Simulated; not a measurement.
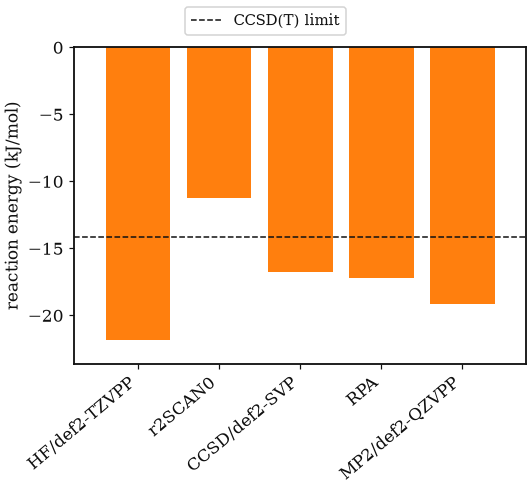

Electronic reaction energy of B₂H₃OBr (BB(O)Br) + CH₄ (C) → CH₄BBrO (CB(O)Br) + BH₃ (B) (SMILES in brackets) at several levels (functionals in def2-TZVPP unless a basis is named), isolated molecules at PBE0-D4 triple-zeta geometries, minima by their frequencies, no zero-point or thermal terms. The line is frozen-core CCSD(T) at the basis limit (MP2 extrapolated from triple and quadruple zeta, plus CCSD(T) less MP2 in a smaller set). RPA holds a correlation term that converges slowly with the basis, so part of the distance to the limit is basis error. The distance of CCSD/def2-SVP and MP2/def2-QZVPP to the limit includes basis error.

Q: What range do the values span, the line included?

A: From −21.9 kJ/mol (HF/def2-TZVPP) to −11.2 kJ/mol (r2SCAN0).

Q: What do zero-point energy and temperature add?

A: Zero-point change −4.3 kJ/mol; at 298.15 K and 1 bar the CCSD(T) limit plus thermal terms gives an enthalpy of reaction of −18.6 and a free energy of −19.5 kJ/mol (harmonic PBE0-D4 modes, ideal gas).

Known limits of this run: no scalar relativity up to krypton; outer-core shells are correlated without core-valence functions, which makes the correlated values less sure.
